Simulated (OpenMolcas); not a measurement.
Run report: C$_{2}$H$_{3}$F$_{2}$, excited-state calculation (part 1 of 3)

The run: excited-state calculation of C$_{2}$H$_{3}$F$_{2}$, multiplicity 2. Method and program: CASPT2/ANO-XS-VDZ, DKH2 (OpenMolcas 26.06).

Some settings of this run were made unusual or wrong on purpose. The geometry comes from this level: PBE0-D4/def2-TZVP.

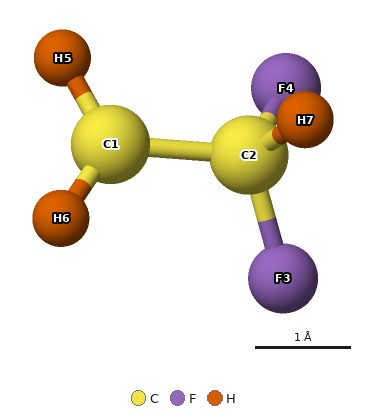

The structure (ball-and-stick view, seen at a tilt; atoms are numbered from 1 in the order of the input).

### Input file
```
* C2H3F2 CASPT2
>>> EXPORT MOLCAS_PRINT=2

&GATEWAY
 COORD
 7
 bohr
 C     -0.88439183     1.40425548    -0.04743213
 C      0.65913647    -0.91292669    -0.01795240
 F      0.94467409    -1.78465735     2.38634615
 F     -0.46449468    -2.77109439    -1.39631863
 H     -1.99819640     1.84815215    -1.70018659
 H     -0.71053702     2.74331542     1.48419090
 H      2.56946061    -0.65554599    -0.79538573
 BASIS = ANO-XS-VDZ
 GROUP = NoSym
 RICD

&SEWARD
 RELATIVISTIC = R02E00

&RASSCF
 FILEORB = $CurrDir/step2.RasOrb
 SPIN = 2
 NACTEL = 9 0 0
 INACTIVE = 12
 RAS2 = 8
 CIROOT = 3 3 1
 ORBLISTING = Nothing
 ORBAPPEAR = Compact

&CASPT2
 MULTISTATE = all
 SHIFT = 5
```

Run on 1 thread of Intel Xeon @ 2.90GHz (Ice Lake), 64 GiB of memory available, shared host.

Launched with:
```bash
export MOLCAS_MEM=1860
pymolcas step19.inp > step19.log
```

### Log
```
--- Start Module: gateway ---

                                              &GATEWAY

                       available to each process: 1.9 GB of memory, 1 thread

++    Symmetry information:
      ---------------------

                    Character Table for C1

                             E
                    a        1  x, y, xy, Rz, z, xz, Ry, yz, Rx, I
--

++    Basis set information:
      ----------------------

      Basis set label: C.ANO-XS...3S2P.

      Electronic valence basis set:
      ------------------
      Associated Effective Charge   6.000000 au
      Associated Actual Charge      6.000000 au
      Nuclear Model: Finite nucleus - Gaussian distribution
        Gaussian exponent, Xi/bohr**(-2):  6.80775E+08

      Shell  nPrim  nBasis  Cartesian Spherical Contaminant
         s       8       3        X
         p       4       2        X

      Basis set label: F.ANO-XS...3S2P.

      Electronic valence basis set:
      ------------------
      Associated Effective Charge   9.000000 au
      Associated Actual Charge      9.000000 au
      Nuclear Model: Finite nucleus - Gaussian distribution
        Gaussian exponent, Xi/bohr**(-2):  5.35469E+08

      Shell  nPrim  nBasis  Cartesian Spherical Contaminant
         s       8       3        X
         p       4       2        X

      Basis set label: H.ANO-XS...2S.

      Electronic valence basis set:
      ------------------
      Associated Effective Charge   1.000000 au
      Associated Actual Charge      1.000000 au
      Nuclear Model: Finite nucleus - Gaussian distribution
        Gaussian exponent, Xi/bohr**(-2):  2.12482E+09

      Shell  nPrim  nBasis  Cartesian Spherical Contaminant
         s       4       2        X
--

++    Molecular structure info:
      -------------------------

                    ************************************************
                    **** Cartesian Coordinates / bohr, angstrom ****
                    ************************************************

     Center  Label                x              y              z                     x              y              z
        1      C1              -0.884392       1.404255      -0.047432             -0.468000       0.743100      -0.025100
        2      C2               0.659136      -0.912927      -0.017952              0.348800      -0.483100      -0.009500
        3      F3               0.944674      -1.784657       2.386346              0.499900      -0.944400       1.262800
        4      F4              -0.464495      -2.771094      -1.396319             -0.245800      -1.466400      -0.738900
        5      H5              -1.998196       1.848152      -1.700187             -1.057400       0.978000      -0.899700
        6      H6              -0.710537       2.743315       1.484191             -0.376000       1.451700       0.785400
        7      H7               2.569461      -0.655546      -0.795386              1.359700      -0.346900      -0.420900

                    ***************************************
                    *    InterNuclear Distances / bohr    *
                    ***************************************

               1 C1            2 C2            3 F3            4 F4            5 H5            6 H6
    1 C1       0.000000
    2 C2       2.784364        0.000000
    3 F3       4.408846        2.573344        0.000000
    4 F4       4.407874        2.572008        4.155402        0.000000
    5 H5       2.041862        4.185079        6.209472        4.876681        0.000000
    6 H6       2.041856        4.183365        4.904706        6.226282        3.549598        0.000000
    7 H7       4.090393        2.078458        3.746764        3.747206        5.286838        5.244722

               7 H7
    7 H7       0.000000

                    *******************************************
                    *    InterNuclear Distances / angstrom    *
                    *******************************************

               1 C1            2 C2            3 F3            4 F4            5 H5            6 H6
    1 C1       0.000000
    2 C2       1.473422        0.000000
    3 F3       2.333061        1.361755        0.000000
    4 F4       2.332547        1.361048        2.198944        0.000000
    5 H5       1.080507        2.214648        3.285911        2.580628        0.000000
    6 H6       1.080504        2.213742        2.595459        3.294807        1.878366        0.000000
    7 H7       2.164543        1.099872        1.982702        1.982936        2.797674        2.775388

               7 H7
    7 H7       0.000000

                    **************************************
                    *    Valence Bond Angles / degree    *
                    **************************************
                          Atom centers                 Phi
                      2 C2       1 C1       5 H5       119.46
                      2 C2       1 C1       6 H6       119.38
                      5 H5       1 C1       6 H6       120.73
                      1 C1       2 C2       3 F3       110.69
                      1 C1       2 C2       4 F4       110.69
                      1 C1       2 C2       7 H7       113.73
                      3 F3       2 C2       4 F4       107.72
                      3 F3       2 C2       7 H7       106.82
                      4 F4       2 C2       7 H7       106.89

           ***************************************************************
           *              Valence Dihedral Angles / degree               *
           ***************************************************************
                    Atom centers                       Phi1     Phi2     Theta
           5 H5       1 C1       2 C2       7 H7        119.46   113.73    88.11
           6 H6       1 C1       2 C2       7 H7        119.38   113.73   -84.51
           3 F3       2 C2       1 C1       5 H5        110.69   119.46  -151.62
           3 F3       2 C2       1 C1       6 H6        110.69   119.38    35.76
           4 F4       2 C2       1 C1       5 H5        110.69   119.46   -32.25
           4 F4       2 C2       1 C1       6 H6        110.69   119.38   155.14
--

            Nuclear Potential Energy            124.03988220 au

--- Stop Module: gateway /rc=_RC_ALL_IS_WELL_ ---

--- Start Module: seward ---

                                              &SEWARD

                       available to each process: 1.9 GB of memory, 1 thread

               SEWARD will generate:
                  Multipole Moment integrals up to order  2
                  Kinetic Energy integrals
                  Nuclear Attraction integrals (finite nuclei - Gaussian type)
                  One-Electron Hamiltonian integrals
                  Velocity integrals
                  Relativistic Douglas-Kroll-Hess integrals:
                    - Parametrization         : EXP
                    - DKH order of Hamiltonian: 2
                    - DKH order of Properties : 0
                         - multipole moment operators
                         - electric potential operators
                         - contact operators
                  Orbital angular momentum around (  0.0966  -1.1795   0.2615 )
                  Velocity quadrupole around (  0.0966  -1.1795   0.2615 )
                  RI decomposed two-electron repulsion integrals stored Cholesky style
                   - acCD auxiliary basis
                   - CD Threshold:   1.00E-04

                   Integrals are discarded if absolute value <: 1.00E-14
                   Integral cutoff threshold is set to       <: 1.00E-16

            Nuclear Potential Energy            124.03988220 au

      Basis set specifications :
      Symmetry species         a
      Basis functions           42

--- Stop Module: seward /rc=_RC_ALL_IS_WELL_ ---

--- Start Module: rasscf ---

                                              &RASSCF

                       available to each process: 1.9 GB of memory, 1 thread

      Header of the ONEINT file:
      --------------------------

      OrdInt status: non-squared

      Cartesian coordinates in angstrom:
      -----------------------------------------------------
      No.  Label        X            Y            Z
      -----------------------------------------------------
       1   C1        -0.46800000   0.74310000  -0.02510000
       2   C2         0.34880000  -0.48310000  -0.00950000
       3   F3         0.49990000  -0.94440000   1.26280000
       4   F4        -0.24580000  -1.46640000  -0.73890000
       5   H5        -1.05740000   0.97800000  -0.89970000
       6   H6        -0.37600000   1.45170000   0.78540000
       7   H7         1.35970000  -0.34690000  -0.42090000
      -----------------------------------------------------
      Nuclear repulsion energy =  124.03988220

++    Wave function specifications:
      -----------------------------

      Number of closed shell electrons          24
      Number of electrons in active shells       9
      Max number of holes in RAS1 space          0
      Max nr of electrons in RAS3 space          0
      Number of inactive orbitals               12
      Number of active orbitals                  8
      Number of secondary orbitals              22
      Spin quantum number                      0.5
      State symmetry                             1
--

++    Orbital specifications:
      -----------------------

      Symmetry species                           1
                                                 a
      Frozen orbitals                            0
      Inactive orbitals                         12
      Active orbitals                            8
      RAS1 orbitals                              0
      RAS2 orbitals                              8
      RAS3 orbitals                              0
      Secondary orbitals                        22
      Deleted orbitals                           0
      Number of basis functions                 42
--

++    CI expansion specifications:
      ----------------------------

      Number of CSFs                          2352
      Number of determinants                  3920
      Number of root(s) required                 3
      Root chosen for geometry opt.              3
      CI roots used                              1     2     3
      weights                                0.333 0.333 0.333
      highest root included in the CI            3
      max. size of the explicit Hamiltonian    200
--

++    Optimization specifications:
      ----------------------------

      RASSCF algorithm: LK RI/DF
      Maximum number of macro iterations       200
      Maximum number of SX iterations          100
      Threshold for RASSCF energy            1.000E-08
      Threshold for max MO rotation          1.000E-01
      Threshold for max BLB element          1.000E-04
      Level shift parameter                  5.000E-01
      Make Quasi-Newton update
--

      The MO-coefficients are taken from the file:
      step2.RasOrb
      Title: RASSCF average (pseudo-natural) orbitals

      Total molecular charge    0.00

      ************************************************************************************************************************
      *                                            Wave function control section                                             *
      ************************************************************************************************************************

                                         RASSCF iterations: Energy and convergence statistics
                                         ----------------------------------------------------

          iter iter root      energy       change     param      element    value   shift minimum  type update hh:mm:ss
 Nr of preliminary CI iterations:   4
        1   1    5    0  -276.28559953    0.00E+00   2.26E-04   16  24 1  4.30E-05   0.27   0.00    SX    NO    0:00:00
        2   1    5    0  -276.28559957   -4.00E-08*  8.75E-05   15  32 1  1.66E-05   0.27   0.00    SX    NO    0:00:00
        3   1    4    0  -276.28559958   -6.77E-09  -4.26E-05   15  32 1  7.44E-06   0.27   0.00    SX    NO    0:00:00
        4   6    5    0  -276.28560205   -2.47E-06* -1.78E-04   16  23 1 -3.64E-05   0.27   0.00    SX    NO    0:00:00
        5   1    5    0  -276.28560207   -2.21E-08* -1.53E-04    4  31 1 -2.63E-05   0.27   1.58    QN   YES    0:00:00
        6   3    4    0  -276.28560208   -1.01E-08* -2.87E-05   12  39 1  1.50E-05   0.27   0.98    QN   YES    0:00:00
        7   1    4    0  -276.28560208   -1.02E-09  -1.67E-05    4  31 1  4.17E-06   0.27   1.31    QN   YES    0:00:00
      Convergence after  7 iterations
        8   1    4    0  -276.28560208   -1.65E-10  -1.67E-05    4  31 1 -1.48E-06   0.27   1.31    QN   YES    0:00:00
```

Time and hardware: the OpenMolcas run behind this (7 atoms in its input) needed 6.6 s of wall time on one thread of Intel Xeon Platinum 8375C (Ice Lake). The machine was shared with other jobs.
